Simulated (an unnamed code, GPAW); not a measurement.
# Sn chain with a P atom bridging one bond: current against bias, fitted and tested on a withheld row

System: Sn chain with a P atom bridging one bond, 10 Sn and 1 P in the cell. Cell as run: a = 9.000, b = 9.000, c = 27.700 Å, angles 90.0, 90.0, 90.0°, 11 atoms.

Method: GPAW LCAO, PAW setups; Landauer transmission from Green's functions with principal layers (ASE), zero bias; GPAW LCAO, PAW setups; Landauer transmission from Green's functions with principal layers (ASE), zero bias (GPAW 26.7.0). Settings shared by all rows: DZP basis, PBE, grid spacing 0.2 Å, smearing width 0.1 eV, energies (-2, 2, 0.05) eV, broadening 0.0001 eV, 1×1×3 SCF mesh, 14 k-points along the leads, period 8.25 Å, temperature 300 K. The geometry was built from estimated bond lengths and not relaxed, so the numbers describe this model structure. The run had no spin polarisation, so a magnetic state, which chains and small molecules with open shells often have, wasn't tested. Spin-orbit coupling is left out, which matters for the heavy atoms here. The currents use the zero-bias T(E) throughout, which holds only while the bias is small against the distance to the nearest feature.

Current through one cell, from the zero-bias transmission. not self-consistent under bias; the bias window is split evenly.

Computed values, one withheld:

```
bias (V)  current (μA)
     0.1          11.1
     0.2          22.1
     0.5             ?
       1         106.7
     1.5         152.3
       2         182.2
```

**Question.** Choose a law, fit it, and give the withheld current (bias = 0.5 V).

**Law.** With a transmission fixed at zero bias and a window split evenly, the current is odd in the bias: the first term is the conductance and the next ones follow the change of the transmission across the window. In symbols, I = c1 V + c3 V³ + c5 V⁵, with current in μA.

**Fit.** Least squares on 5 rows gives c1 = 109.782, c3 = -2.4118 and c5 = -0.56438.

```
bias (V)  computed     fit  computed − fit
     0.1      11.1   10.98            0.12
     0.2      22.1   21.94            0.16
       1     106.7  106.81           -0.11
     1.5     152.3  152.25            0.05
       2     182.2  182.21           -0.01
```

In this fit the linear term is a conductance of 1.42 G₀ (G₀ = 77.48 μS).

**Prediction.** At bias = 0.5 V the law predicts 54.57 μA. The computed value is 54.9 μA, 0.33 above the prediction (0.6 % of it). The row lies between fitted rows, so this is an interpolation. The miss is 3.1 times the rms residual of the fit, 0.11.

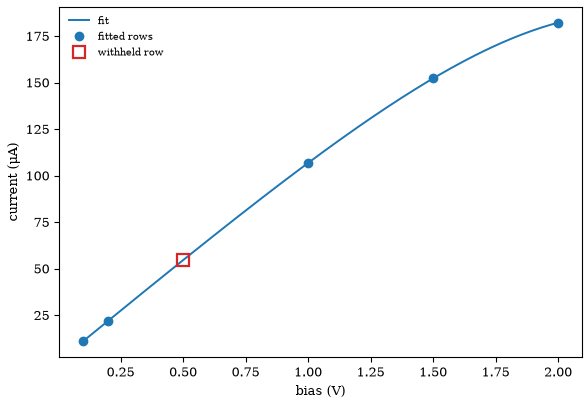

The rows, the fitted law and the withheld row.

Run time: 34 s on 2 threads of Arm Neoverse V2, shared host (GPAW, transmission, PBE, LCAO, Sn10P, 11 atoms, k-mesh 1×1×3, basis dzp, transverse mesh 1×1).

[Logs are printed without paths, hosts, clocks, repeated set-up lines and the standing remarks that a program may print on its own settings, such as how far it seeks lower states.]

[Hosts, paths, dates, database ids (printed as entryN), source tags and the programs' standing remarks are cut or masked in the printed files.]
